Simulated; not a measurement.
## Single-point calculation, with input and output: CsP$_{3}$

CsP$_{3}$ (P6₃/mmc, 8 atoms in the cell), computed with DFT, PBE, plane waves, PAW, no spin polarisation.

The structure was made by swapping elements on the sites of another compound; it need not be a known phase. Figures and captions count atoms from 1; the log counts them from 0 in places.

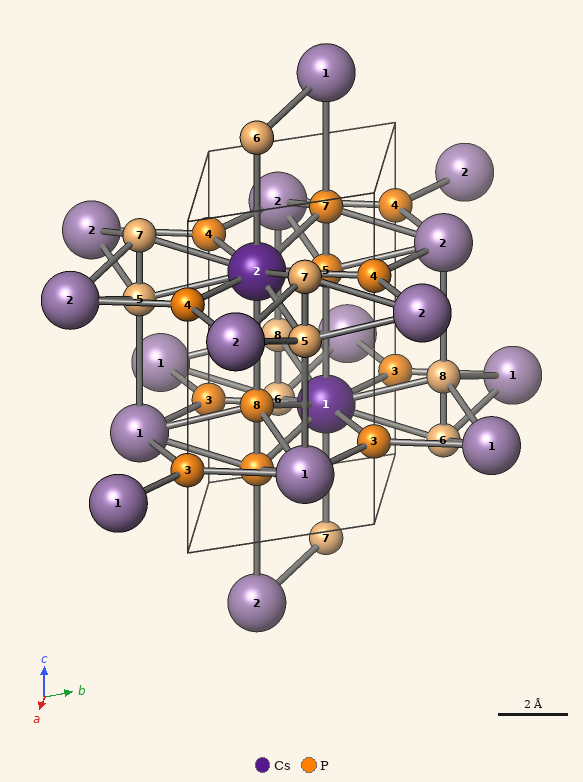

*The structure (ball-and-stick view of the cell of the calculation, seen at an oblique angle; neighbours outside the cell are drawn fainter; atoms are numbered from 1 in the order of the input).*

**Input file**
```yaml
crystal:
  lattice:
    - [5.9224068746, 0.0, 0.0]
    - [-2.9612034373, 5.128954805, 0.0]
    - [0.0, 0.0, 10.2387912702]
  atoms:
    - { symbol: Cs, position: [0.3333333333, 0.6666666667, 0.25] }
    - { symbol: Cs, position: [0.6666666667, 0.3333333333, 0.75] }
    - { symbol: P, position: [0.0, 0.0, 0.25] }
    - { symbol: P, position: [0.0, 0.0, 0.75] }
    - { symbol: P, position: [0.3333333333, 0.6666666667, 0.6537113902] }
    - { symbol: P, position: [0.6666666667, 0.3333333333, 0.1537113902] }
    - { symbol: P, position: [0.3333333333, 0.6666666667, 0.8462886098] }
    - { symbol: P, position: [0.6666666667, 0.3333333333, 0.3462886098] }
basis:
  ecutwfc: 420
  ecutrho_ratio: 12
kpoints:
  mp_grid: { grid: [6, 6, 4], shift: [0.5, 0.5, 0.5] }
hamiltonian:
  xc: pbe
scf:
  occupations: { method: gaussian, width: 0.1 }
output:
  forces: true
  eigenvalues: true
  stress: true
```

Hardware: 1 thread of Intel Xeon (Granite Rapids), 192 GiB of memory available, shared host.

Command:
```bash
dft run input.yaml --threads 1 --pin off --max-ram 2560MiB --backend cpu --events-out ev --progress --plain --runs-dir out
```

**What the program printed**
```
Warning: crystal.symmetry: narrowed to the stabiliser of the k-point mesh — unitary ops 24 → 8; excluded 16 operations that carry a point of the 6×6×4 mesh (shift [0.5, 0.5, 0.5]) off the mesh (the run samples exactly the mesh kpoints.mp_grid names, as under crystal.symmetry.detect: false, and its converged state has the mesh's symmetry, not the crystal's; ε∞, the Born charges and the force constants of a linear response (`dielectric:` by the response, `phonons.method: dfpt`) are averaged over those of the crystal's operations that the state keeps within a tolerance, where `mesh_tensors`, `unaveraged_element` or `gamma_mean_max_change_ev_ang2` stands beside them; a row that `dielectric.field_direction` solves alone is averaged likewise, with nothing beside; a Γ-centred mesh of equal divisions is mapped onto itself by every operation and keeps the whole group, as does a half-shifted one under kpoints.further_shifts: images)
Engine: dft, x86_64-unknown-linux-gnu
Pseudopotentials: kind: paw
Pseudopotential: Cs, paw, valence charge 9, recommended cutoff 420 eV (normal), Cs.paw
Pseudopotential: P, paw, valence charge 5, recommended cutoff 420 eV (normal), P.paw
Functional definition: PBE
  parameter kappa = 0.804
  parameter beta = 0.06672455060314922
  exchange = pbe_x(kappa = kappa, mu = beta*pi^2/3)
  correlation = pbe_c(beta = beta)
Crystal: 8 atoms, lattice volume = 311.011 Å³
Basis set: ecut = 420 eV, 6119 PW (Γ), exchange–correlation on 144×144×240 points (8 copies of the dense FFT grid, shifted against one another)
Bands: 32, of which v1, the nominal top of the filled ones, is band 24 counted from 1 (23 counted from 0)
Symmetry: 8 space group operations
k-points: 24 of 144
Non-local potential: Cs, projectors of the file, l = 0: 3, l = 1: 2, l = 2: 2, l = 3: 2
Non-local potential: P, projectors of the file, l = 0: 2, l = 1: 2, l = 2: 2
PAW form: soft (Blöchl's): semilocal exchange-correlation on the pseudo side does not see the compensation charge
PAW one-centre angular grid: Cs, 194 points (default); XC on 64 Gauss nodes
PAW one-centre angular grid: P, 110 points (default); XC on 64 Gauss nodes
Initial density: superposition of atomic densities (neutral atoms: chi_scale 0, normalization atom), corrected by the library's trained network
Initial wavefunctions: pseudopotential atomic-orbital guess
Functional: x = pbe(κ = 0.804, μ = 0.2195149727645171), c = pbe(β = 0.06672455060314922)
SCF iter   1: F=—  HF=-15868.848346 eV  |F-HF|=—  |Δ(HF+E_count)|=         —  Δρ=3.80e-3  dr2=1.58e-1  ethr=1.77e-3  ⟨swp⟩=12.0  Hψ=4966  notcnv=0
preconditioner: auto → LDOS  [metal: Δε(μ)=0.040 eV  Ē_g=7.150 eV  σ=0.100 eV  W_gap=0.22  n_scr=36 (ndim 8)  ℏωp=14.0 eV  f_vac=0.014  D(μ)=6.93/eV (n_scr^D=36)  β→1.0]
SCF iter   2: F=—  HF=-15868.842269 eV  |F-HF|=—  |Δ(HF+E_count)|=   6.08e-3  Δρ=2.92e-3  dr2=4.79e-2  ethr=3.30e-4  ⟨swp⟩=2.2  Hψ=1311  notcnv=0  defer=11
SCF iter   3: F=—  HF=-15868.836014 eV  |F-HF|=—  |Δ(HF+E_count)|=   6.25e-3  Δρ=5.99e-4  dr2=4.43e-3  ethr=9.98e-5  ⟨swp⟩=2.7  Hψ=1157  notcnv=0  defer=11
SCF iter   4: F=—  HF=-15868.835666 eV  |F-HF|=—  |Δ(HF+E_count)|=   3.48e-4  Δρ=1.43e-4  dr2=1.76e-4  ethr=9.23e-6  ⟨swp⟩=2.3  Hψ=1024  notcnv=0  defer=11
SCF iter   5: F=—  HF=-15868.835645 eV  |F-HF|=—  |Δ(HF+E_count)|=   2.09e-5  Δρ=3.78e-5  dr2=6.47e-6  ethr=3.66e-7  ⟨swp⟩=2.3  Hψ=1305  notcnv=0  defer=11
SCF iter   6: F=—  HF=-15868.835717 eV  |F-HF|=—  |Δ(HF+E_count)|=   7.26e-5  Δρ=1.33e-5  dr2=1.24e-6  ethr=1.35e-8  ⟨swp⟩=2.6  Hψ=1472  notcnv=0  defer=10
SCF iter   7: F=—  HF=-15868.835717 eV  |F-HF|=—  |Δ(HF+E_count)|=   3.01e-8  Δρ=7.12e-6  dr2=1.71e-7  ethr=2.57e-9  ⟨swp⟩=2.9  Hψ=1354  notcnv=0  defer=10
SCF iter   8: F=-15868.835717 eV  HF=-15868.835717 eV  |F-HF|=3.53e-9  |Δ(HF+E_count)|=   1.44e-8  Δρ=1.47e-6  dr2=8.71e-9  ethr=2.08e-10  ⟨swp⟩=11.7  Hψ=3635  notcnv=0
SCF 1 converged in 8 iterations: F = -15868.835717 eV  dr2 = 8.71e-9
  greatest PAW one-centre occupation: 0.927 electrons in one spin orbital (limit 2), on the Cs atom at site 1 (counted from 0), in its partial waves of l = 0
```

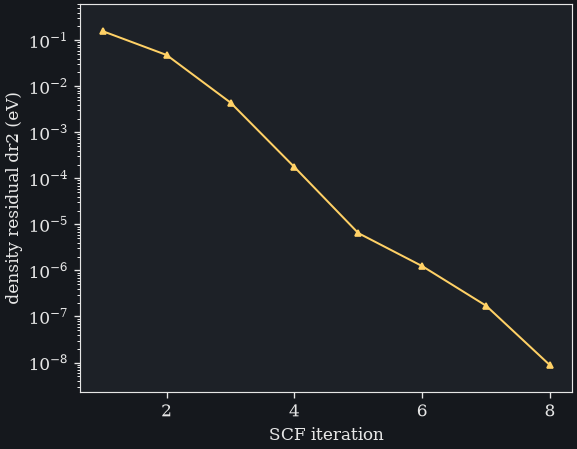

*Convergence of the self-consistent field: density residual dr2 against the SCF iteration.*

The residual falls at every step.

```
SCF converged after 8 iterations
Free energy (F): -15868.835717 eV
Harris-Foulkes:  -15868.835717 eV  (|F-HF|=3.53e-9)
Internal energy: -15868.801461 eV  (E = F + TS)
E sigma→0 (E₀):  -15868.818589 eV
Entropy (-TS):   -0.034257 eV (-4.282 meV/atom)
Fermi energy:    2.887420 eV
--- Per-component energies (eV) ---
  E_band       = -200.741164
  E_kinetic    = 687.045849
  E_local      = -1316.324338  (includes V_loc(G=0)·N_el)
  E_nonlocal   = 265.433847
  E_hartree    = 424.494042
  E_xc         = -703.949940
  E_vxc        = -599.075958  (∫ρ·V_xc dr)
  E_paw        = -13549.539545  (= ΣΔE_a)
  E_vpaw       = -86.808905  (= ΣTr[D̂ρ^β])
  E_aug_tail   = -0.000000  (compensation charges beyond the density's cutoff)
  E_ewald      = -1675.961374
  E_smearing   = -0.034257  (= −TS)
  E_closure    = -0.000000  (closes the sum)
  Σ components = -15868.835717   (vs F -15868.835717, Δ=0.00e0)
--- Forces (eV/Å), atoms counted from 1 ---
  atom   1  Cs    -0.00968736     0.00559300     0.00000000
  atom   2  Cs     0.00968736    -0.00559300    -0.00000000
  atom   3  P     -0.02183562     0.01260680    -0.00000000
  atom   4  P      0.02183562    -0.01260680     0.00000000
  atom   5  P     -0.01590792     0.00918444    -0.05177507
  atom   6  P      0.01590792    -0.00918444    -0.05177507
  atom   7  P     -0.01590792     0.00918444     0.05177507
  atom   8  P      0.01590792    -0.00918444     0.05177507
  max |Σ_I F_I| component: 2.08e-17 eV/Å
--- Stress (GPa, compression-positive) ---
       -0.094759       0.028673      -0.000000
        0.028673      -0.061651       0.000000
       -0.000000       0.000000       0.116671
  P = ⅓ Tr σ = -0.0132 GPa (-0.132 kbar)
--- Band table (eV; the first three rows and the last of 24) ---
  k-point 0: bands = ["-18.4425", "-18.4407", "-9.7077", "-9.6837", "-5.8728", "-5.8502", "-5.7182", "-5.4846", "-5.4765", "-5.4032", "-5.2513", "-5.2508", "-4.5007", "-4.3570", "-0.4272", "-0.3644", "-0.3580", "-0.2521", "-0.2312", "0.1481", "2.3531", "2.7473", "2.8210", "2.8407", "3.0450", "3.0795", "3.1337", "3.2454", "3.5805", "3.6803", "6.7129", "7.1123"]
  k-point 1: bands = ["-18.4420", "-18.4413", "-9.7012", "-9.6913", "-5.8662", "-5.8569", "-5.6176", "-5.4851", "-5.4807", "-5.4788", "-5.2513", "-5.2511", "-4.4868", "-4.4230", "-0.3637", "-0.3591", "-0.2488", "-0.2400", "-0.2207", "0.0175", "2.4795", "2.6467", "2.8175", "2.8264", "3.0453", "3.0622", "3.2547", "3.3232", "3.4915", "3.5633", "6.3661", "6.5194"]
  k-point 2: bands = ["-18.4392", "-18.4380", "-9.7326", "-9.7162", "-6.1772", "-6.1484", "-5.6173", "-5.4937", "-5.4800", "-5.3678", "-4.9107", "-4.9021", "-4.5799", "-4.4496", "-0.3764", "-0.2445", "-0.1853", "0.0031", "0.1133", "0.1900", "1.9652", "2.4600", "2.4820", "2.5107", "2.9684", "3.0420", "3.0597", "3.4134", "3.7736", "4.0032", "6.8243", "7.0707"]
  k-point 23: bands = ["-18.4370", "-18.4366", "-9.7431", "-9.7390", "-6.2849", "-6.2723", "-5.5498", "-5.5416", "-5.4603", "-5.3840", "-4.6852", "-4.6809", "-4.6325", "-4.5874", "-0.1852", "-0.0540", "-0.0319", "0.0044", "0.0153", "0.0714", "1.9766", "2.2199", "2.5912", "2.5997", "2.9355", "2.9571", "3.0301", "3.2940", "4.0477", "4.1262", "6.3578", "6.4624"]
```

**Results in brief**

```tsv
quantity	value
outcome	converged
space group (tolerance 0.01 Å)	P6₃/mmc (194)
electrons treated	48
free energy	−15868.8357 eV
Fermi energy	2.887 eV
gap on the k-point mesh	none (metallic)
pressure	−0.01 GPa
largest force (length of the vector)	0.055 eV/Å
wall time	12 s
peak memory	1.1 GiB
```

Settings chosen away from the usual ones: basis.ecutrho_ratio set to 12; kpoints.mp_grid.shift set to [0.5, 0.5, 0.5]. Warnings of the run: the k-point mesh lowers the symmetry that the run can use.
